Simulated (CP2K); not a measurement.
**Near-edge X-ray absorption of chlorocyclopropane by TDDFT**

Where do the core excitations of chlorocyclopropane lie (C K and Cl L₂,₃ edges), and which settings decide that?

Main program and level: CP2K 2026.2; linear-response TDDFT with core-valence separation, all-electron GAPW.

## Step 1: The starting structure

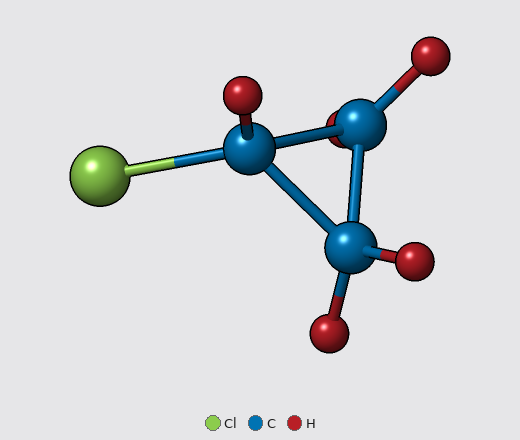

The starting structure, seen tilted (chlorine green, carbon blue, hydrogen red).

Bond lengths: Cl1–C2 1.742 Å, C2–C3 1.499 Å, C2–C4 1.500 Å, C3–C4 1.504 Å, C2–H5 1.082 Å, C3–H6 1.083 Å, C3–H7 1.084 Å, C4–H8 1.083 Å, C4–H9 1.084 Å. Angles: Cl1–C2–C3 119.4°, Cl1–C2–C4 119.4°, Cl1–C2–H5 111.4°, C3–C2–C4 60.2°, C3–C2–H5 119.0°, C4–C2–H5 119.0°, C2–C3–C4 59.9°, C2–C3–H6 117.7°, C2–C3–H7 118.6°, C4–C3–H6 118.1°, C4–C3–H7 117.9°, H6–C3–H7 114.2°, C2–C4–C3 59.9°, C2–C4–H8 117.7°.

## Step 2: Relaxing the start structure

The start structure is a rough guess, built from the bonding pattern.

run.inp reads:

```
&GLOBAL
  PROJECT mol
  RUN_TYPE GEO_OPT
  PRINT_LEVEL LOW
  PREFERRED_DIAG_LIBRARY SCALAPACK
&END GLOBAL
&MOTION
  &GEO_OPT
    OPTIMIZER BFGS
    MAX_ITER 60
    MAX_FORCE 6.0E-4
    MAX_DR 6.0E-3
    RMS_DR 3.0E-3
  &END GEO_OPT
&END MOTION
&FORCE_EVAL
  &DFT
    BASIS_SET_FILE_NAME BASIS_MOLOPT_UZH
    POTENTIAL_FILE_NAME POTENTIAL_UZH
    CHARGE 0
    &MGRID
      CUTOFF 320
      REL_CUTOFF 40
    &END MGRID
    &SCF
      EPS_SCF 1.0E-6
      MAX_SCF 60
    &END SCF
    &XC
      &XC_FUNCTIONAL PBE
      &END XC_FUNCTIONAL
    &END XC
  &END DFT
  &SUBSYS
    &CELL
      ABC 11 11 11
      PERIODIC XYZ
    &END CELL
    &TOPOLOGY
      &CENTER_COORDINATES
      &END CENTER_COORDINATES
    &END TOPOLOGY
    &COORD
      Cl    2.169300   -0.062000   -0.670700
      C     0.748400   -0.042300    0.336800
      C    -0.498400   -0.727900   -0.136400
      C    -0.438400    0.773400   -0.081100
      H     1.007500   -0.091300    1.386100
      H    -1.102600   -1.241300    0.601900
      H    -0.492100   -1.200100   -1.111900
      H    -1.002000    1.277600    0.694700
      H    -0.391700    1.313900   -1.019300
    &END COORD
    &KIND Cl
      BASIS_SET TZV2P-MOLOPT-PBE-GTH-q7
      POTENTIAL GTH-PBE-q7
    &END KIND
    &KIND C
      BASIS_SET TZV2P-MOLOPT-PBE-GTH-q4
      POTENTIAL GTH-PBE-q4
    &END KIND
    &KIND H
      BASIS_SET TZV2P-MOLOPT-PBE-GTH-q1
      POTENTIAL GTH-PBE-q1
    &END KIND
  &END SUBSYS
&END FORCE_EVAL
```

Launch:

```bash
$ OMP_NUM_THREADS=2 cp2k.psmp -i run.inp -o run.out
```

Numbers of over 12 decimals in the logs are rounded to 6 here.

What it wrote:

```text
 [... set-up and first SCF ...]
    14 DIIS/Diag.  0.20E-06    0.8     0.00000027       -34.9868688021 -8.17E-13
  *** SCF run converged in    14 steps ***
  Electronic density on regular grids:        -24.0000000001       -0.0000000001
  Core density on regular grids:               23.9999999981       -0.0000000019
  Total charge density on r-space grids:       -0.0000000020
  Total charge density g-space grids:          -0.0000000020
  Overlap energy of the core charge distribution:               1.98598e-06
[...]
Total charge density on r-space grids:       -0.0000000020
  Total charge density g-space grids:          -0.0000000020
  Overlap energy of the core charge distribution:               1.71135e-06
  Self energy of the core charge distribution:                -80.728342
  Core Hamiltonian energy:                                     22.736142
  Hartree energy:                                              32.932970
  Exchange-correlation energy:                                 -9.928407
  Total energy:                                               -34.987636
 ENERGY| Total FORCE_EVAL ( QS ) energy [hartree]            -34.987636
```

Elapsed: 51 s, on 2 threads of Arm Neoverse V2, shared host; peak memory 0.73 GiB; 82 s of CPU time.

The optimisation converged. Bond lengths (Å): Cl1–C2 1.774, C2–C3 1.503, C2–C4 1.503, C3–C4 1.520, C–H 1.088 to 1.090.

## Step 3: C K edge, PBEh(45%), aug-pc-1

One atom of each bonding pattern is excited: C2 (bonded to 2 C, Cl and H) and C3 (bonded to 2 C and 2 H), counted 2 times.

run.inp reads:

```
&GLOBAL
  PROJECT mol
  RUN_TYPE ENERGY
  PRINT_LEVEL LOW
  PREFERRED_DIAG_LIBRARY SCALAPACK
&END GLOBAL
&FORCE_EVAL
  &DFT
    BASIS_SET_FILE_NAME EMSL_BASIS_SETS
    POTENTIAL_FILE_NAME POTENTIAL
    AUTO_BASIS RI_XAS MEDIUM
    CHARGE 0
    &MGRID
      CUTOFF 300
      REL_CUTOFF 50
      NGRIDS 5
    &END MGRID
    &QS
      METHOD GAPW
    &END QS
    &POISSON
      PERIODIC NONE
      PSOLVER WAVELET
    &END POISSON
    &SCF
      SCF_GUESS ATOMIC
      EPS_SCF 1.0E-07
      MAX_SCF 60
    &END SCF
    &XC
      &XC_FUNCTIONAL
        &HYB_GGA_XC_PBEH
          _BETA 0.45
        &END HYB_GGA_XC_PBEH
      &END XC_FUNCTIONAL
      &HF
        FRACTION 0.45
        &MEMORY
          MAX_MEMORY 4800
        &END MEMORY
      &END HF
    &END XC
    &XAS_TDP
      &DONOR_STATES
        DEFINE_EXCITED BY_INDEX
        ATOM_LIST 2 3
        STATE_TYPES 1s 1s
        N_SEARCH 8
        LOCALIZE
      &END DONOR_STATES
      TAMM_DANCOFF T
      N_EXCITED 30
      GRID C 150 200
      &KERNEL
        RI_REGION 3
        &XC_FUNCTIONAL
          &HYB_GGA_XC_PBEH
            _BETA 0.45
          &END HYB_GGA_XC_PBEH
        &END XC_FUNCTIONAL
        &EXACT_EXCHANGE
          FRACTION 0.45
        &END EXACT_EXCHANGE
      &END KERNEL
    &END XAS_TDP
    &LOCALIZE
    &END LOCALIZE
  &END DFT
  &SUBSYS
    &CELL
      ABC 12 12 12
      PERIODIC NONE
    &END CELL
    &TOPOLOGY
      &CENTER_COORDINATES
      &END CENTER_COORDINATES
    &END TOPOLOGY
    &COORD
      Cl    2.186150   -0.061341   -0.684837
      C     0.735635   -0.042527    0.336440
      C    -0.511360   -0.735655   -0.134836
      C    -0.451572    0.781603   -0.077362
      H     1.004068   -0.091972    1.389497
      H    -1.101650   -1.270324    0.608637
      H    -0.481372   -1.199276   -1.118989
      H    -0.999096    1.305379    0.705498
      H    -0.380803    1.314112   -1.024047
    &END COORD
    &KIND Cl
      BASIS_SET aug-pc-1
      POTENTIAL ALL
    &END KIND
    &KIND C
      BASIS_SET aug-pc-1
      POTENTIAL ALL
    &END KIND
    &KIND H
      BASIS_SET aug-pc-1
      POTENTIAL ALL
    &END KIND
  &END SUBSYS
&END FORCE_EVAL
```

What it wrote:

```text
[banner, memory and clock lines left out]
 [... set-up lines ...]
 [... banner ...]
 TOTAL NUMBERS AND MAXIMUM NUMBERS
  Total number of            - Atomic kinds:                                   3
                             - Atoms:                                          9
                             - Shell sets:                                    57
                             - Shells:                                        63
                             - Primitive Cartesian functions:                103
                             - Cartesian basis functions:                    149
                             - Spherical basis functions:                    141
  Maximum angular momentum of the orbital basis functions:                     2
 SCF PARAMETERS         Density guess:                                    ATOMIC
                        max_scf:                                              60
                        max_scf_history:                                       0
                        max_diis:                                              4
                        eps_scf:                                        1.00E-07
                        eps_scf_history:                                0.00E+00
                        eps_diis:                                       1.00E-01
                        eps_eigval:                                     1.00E-05
                        level_shift [a.u.]:                             0.000000
                        Mixing method:                           DIRECT_P_MIXING
                        No outer SCF
 Extrapolation method: initial_guess
 Number of electrons:                                                         40
 Number of occupied orbitals:                                                 20
 Number of molecular orbitals:                                                20
 Number of orbital functions:                                                141
 Number of independent orbital functions:                                    141
 SCF WAVEFUNCTION OPTIMIZATION
  Step     Update method      Time    Convergence         Total energy    Change
     1 P_Mix/Diag. 0.40E+00    7.0     0.61783856      -578.2926144901 -5.78E+02
     2 P_Mix/Diag. 0.40E+00    2.0     0.38233172      -577.7183388663  5.74E-01
     3 P_Mix/Diag. 0.40E+00    2.0     0.23186061      -577.4663054776  2.52E-01
     4 P_Mix/Diag. 0.40E+00    1.9     0.13912568      -577.3502292111  1.16E-01
     5 P_Mix/Diag. 0.40E+00    1.8     0.08534703      -577.2935886541  5.66E-02
     6 DIIS/Diag.  0.46E-02    1.9     0.06900462      -577.2644134084  2.92E-02
     7 DIIS/Diag.  0.31E-03    2.0     0.00111075      -577.2277654288  3.66E-02
     8 DIIS/Diag.  0.18E-03    1.9     0.00020371      -577.2277659857 -5.57E-07
     9 DIIS/Diag.  0.83E-04    2.0     0.00010288      -577.2277660384 -5.26E-08
    10 DIIS/Diag.  0.20E-04    2.0     0.00002624      -577.2277660494 -1.10E-08
    11 DIIS/Diag.  0.60E-05    2.1     0.00000506      -577.2277660501 -6.80E-10
    12 DIIS/Diag.  0.24E-05    2.0     0.00000232      -577.2277660501 -5.10E-11
    13 DIIS/Diag.  0.69E-06    1.9     0.00000065      -577.2277660501 -6.14E-12
    14 DIIS/Diag.  0.25E-06    2.0     0.00000023      -577.2277660501 -6.82E-13
    15 DIIS/Diag.  0.47E-07    2.0     0.00000010      -577.2277660501  1.14E-13
  *** SCF run converged in    15 steps ***
  Electronic density on regular grids:        -27.6328493586       12.3671506414
  Core density on regular grids:               40.0000000000       -0.0000000000
  Hard and soft densities (Lebedev):         -221.1957047315     -208.8285545632
  Total Rho_soft + Rho1_hard - Rho1_soft      -39.9999995268
  Total charge density (r-space):               0.0000004732
  Total Rho_soft + Rho0_soft (g-space):        -0.0000001517
  Overlap energy of the core charge distribution:               4.83997e-06
  Self energy of the core charge distribution:               -293.233036
  Core Hamiltonian energy:                                   -285.149321
  Hartree energy:                                              91.326643
  Exchange-correlation energy:                                 -7.777036
  Hartree-Fock Exchange energy:                               -20.179038
  GAPW| Exc from hard and soft atomic rho1:                   -18.181065
  GAPW| local Eh = 1 center integrals:                        -44.034919
  Total energy:                                              -577.227766
  !===========================================================================!
  !                              XAS TDP                                      !
  !    Starting TDDFPT driven X-rays absorption spectroscopy calculations     !
  !===========================================================================!
  # Create and initialize the XAS_TDP environment
 LOCALIZE| The spread relative to a set of orbitals is computed
 LOCALIZE| Orbitals to be localized: Those with index between          1 and        8
 LOCALIZE| Spread defined by the Berry phase operator
 LOCALIZE| Optimal unitary transformation generated by Jacobi algorithm
  XAS_TDP| Reference calculation: Restricted Closed-Shell Kohn-Sham
  XAS_TDP| Tamm-Dancoff Approximation (TDA): On
  XAS_TDP| Transition Dipole Representation: VELOCITY
  XAS_TDP| EPS_PGF_XAS: 1.0E-05 (= EPS_PGF_ORB)
  XAS_TDP| EPS_FILTER: 1.0E-10
  XAS_TDP| Radial Grid(s) Info: Kind,  na,  nr
                                   C, 150, 200
  XAS_TDP| RI Region's Radius:  3.00 Ang
  XAS_TDP| XC Kernel Functional(s) used for the kernel:
 [... set-up lines ...]
  XAS_TDP| Exact Exchange Kernel: Yes
  EXACT_EXCHANGE| Scale: 0.450
  EXACT_EXCHANGE| Potential : Coulomb
  EXACT_EXCHANGE| EPS_SCREENING: 1.0E-08
  XAS_TDP| Overlap matrix occupation:  1.00
  # Localizing core orbitals for better identification
    Spread Functional     sum_in -w_i ln(|z_in|^2)    sum_in w_i(1-|z_in|^2)
                          sum_in w_i(1-|z_in|^2)/n
    Initial Spread (Berry) :                 5.3279574559        5.0008211610
                                             0.6251026451
    Localization by iterative Jacobi rotation
    Localization  for spin   1 converged in   7025 iterations
    Spread Functional     sum_in -w_i ln(|z_in|^2)    sum_in w_i(1-|z_in|^2)
                          sum_in w_i(1-|z_in|^2)/n
    Total Spread (Berry) :                   0.9824193751        0.9805806305
                                             0.1225725788
  # Diagonalize localized MOs wrt the KS matrix in the subspace of each excited
    atom for better donor state identification.
  # Assign the relevant subset of the    8  lowest energy MOs to excited atoms
                    Associated    Associated        Distance to   MO spread (Ang^2)
  Spin  MO index    atom index     atom kind    MO center (Ang)   -w_i ln(|z_ij|^2)
     1         2             2             C          6.772E-05           2.771E-02
     1         3             3             C          7.926E-05           2.773E-02
  # Integrating the xc kernel on the atomic grids ...
      Excited atom, natoms in RI_REGION:
                 2                    9
                 3                    9
  # Computing the RI 3-center Coulomb integrals ...
  # Computing the RI 3-center Exchange integrals for batch    1(/   1) of 2 atoms of kind: C
  # Start of calculations for donor state of type 1s for atom   2 of kind C
    The following localized MO(s) have been associated with the donor state(s)
    based on the overlap with the components of a minimal STO basis:
                                             Spin   MO index     overlap(sum)
                                                1          2          0.99299
    The next best overlap for spin 1 is 0.00000 for MO with index    1
    Mulliken population analysis retricted to the associated MO(s) yields:
                                                  Spin  MO index     charge
                                                     1         2      0.993
    Calculations done:
    First singlet XAS excitation energy (eV):                283.515998
  # Start of calculations for donor state of type 1s for atom   3 of kind C
    The following localized MO(s) have been associated with the donor state(s)
    based on the overlap with the components of a minimal STO basis:
                                             Spin   MO index     overlap(sum)
                                                1          3          0.99490
    The next best overlap for spin 1 is 0.00000 for MO with index    1
    Mulliken population analysis retricted to the associated MO(s) yields:
                                                  Spin  MO index     charge
                                                     1         3      0.995
    Calculations done:
    First singlet XAS excitation energy (eV):                284.013192
  !===========================================================================!
  !     End of TDDFPT driven X-rays absorption spectroscopy calculations      !
  !===========================================================================!
 ENERGY| Total FORCE_EVAL ( QS ) energy [hartree]           -577.227766
```

Run time: 47 s. Hardware: 2 threads; peak memory 1.4 GiB.

141 basis functions. The leading line of an atom is its first one with 35 % of the strongest within 2.5 eV of its lowest line over the strength cut. The first lines with a strength over 0.0015, states within 0.01 eV together:

```csv
atom,energy (eV),states,"strength, one atom"
"C2 (bonded to 2 C, Cl and H)",283.52,1,0.0548
,285.38,1,0.0108
,286.26,1,0.0425
,286.49,1,0.0016
,287.46,1,0.0076
,287.64,1,0.0043
,287.85,1,0.0035
"C3 (bonded to 2 C and 2 H), 2 alike",284.01,1,0.0132
,284.06,1,0.0120
,284.62,1,0.0164
,284.84,1,0.0063
,285.24,1,0.0178
,285.39,1,0.0025
,286.03,1,0.0033
```

On this uncorrected scale the thresholds (GW2X ionisation energy less its shift, from the run below) lie at C2 287.5 and C3 286.1 eV; lines above them are discretised continuum.

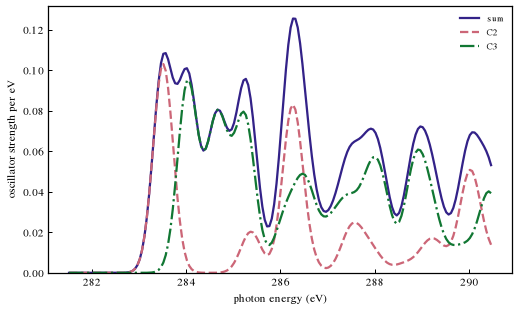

The C K spectrum of all atoms, Gaussian full width 0.5 eV.

## Step 4: GW2X correction, C K edge

Changed: GW2X switched on. The orbitals of the earlier run with this functional and basis are copied in, so most of the SCF is skipped.

Edit run.inp of step 3 so:

```diff
@@ -25,3 +25,3 @@
     &SCF
-      SCF_GUESS ATOMIC
+      SCF_GUESS RESTART
       EPS_SCF 1.0E-07
@@ -64,2 +64,4 @@
       &END KERNEL
+      &GW2X
+      &END GW2X
     &END XAS_TDP
```

What it wrote:

```text
 [... SCF ...]
 Total energy:                                              -577.227766
 [...]
  # Start of calculations for donor state of type 1s for atom   2 of kind C
    The following localized MO(s) have been associated with the donor state(s)
    based on the overlap with the components of a minimal STO basis:
                                             Spin   MO index     overlap(sum)
                                                1          2          0.99299
    The next best overlap for spin 1 is 0.00000 for MO with index    1
    Mulliken population analysis retricted to the associated MO(s) yields:
                                                  Spin  MO index     charge
                                                     1         2      0.993
    - GW2X correction for donor MO with spin  1 and MO index    2:
                             iteration                convergence (eV)
                                     1                       11.969281
                                     2                        1.808495
                                     3                        0.018654
                                     4                        0.000002
      Final GW2X shift for this donor MO (eV):   5.235546
    Calculations done:
    First singlet XAS excitation energy (eV):                288.751543
    Ionization potentials for XPS (GW2X):                    292.747005
  # Start of calculations for donor state of type 1s for atom   3 of kind C
    The following localized MO(s) have been associated with the donor state(s)
    based on the overlap with the components of a minimal STO basis:
                                             Spin   MO index     overlap(sum)
                                                1          3          0.99490
    The next best overlap for spin 1 is 0.00000 for MO with index    1
    Mulliken population analysis retricted to the associated MO(s) yields:
                                                  Spin  MO index     charge
                                                     1         3      0.995
    - GW2X correction for donor MO with spin  1 and MO index    3:
                             iteration                convergence (eV)
                                     1                       11.733880
                                     2                        1.602400
                                     3                        0.013843
                                     4                        0.000001
      Final GW2X shift for this donor MO (eV):   5.688878
    Calculations done:
    First singlet XAS excitation energy (eV):                289.702070
    Ionization potentials for XPS (GW2X):                    291.814014
  !===========================================================================!
  !     End of TDDFPT driven X-rays absorption spectroscopy calculations      !
  !===========================================================================!
 ENERGY| Total FORCE_EVAL ( QS ) energy [hartree]           -575.932934
```

Run time: 21 s. Hardware: 2 threads; peak memory 1.4 GiB.

The closing ENERGY line (-575.933 Ha) differs from the SCF total energy (-577.228 Ha); it is printed after the GW2X step and isn't used here.

Against PBEh(45%) in aug-pc-1, the leading lines move by +5.23 eV (C2, to 288.75) and +5.69 eV (C3, to 289.70).

```csv
atom,GW2X shift (eV),core ionisation energy (eV),leading line (eV),term value (eV)
C2,5.24,292.75,288.75,4.00
C3,5.69,291.81,289.70,2.11
```

(Continued in part 2 of 2.)

[Banner, clock and machine lines of the logs are left out without a mark of their own.]

[Logs are printed without paths, hosts, clocks, repeated set-up lines and the standing remarks that a program may print on its own settings, such as how far it seeks lower states.]

[Hosts, paths, dates, database ids (printed as entryN), source tags and the programs' standing remarks are cut or masked in the printed files.]
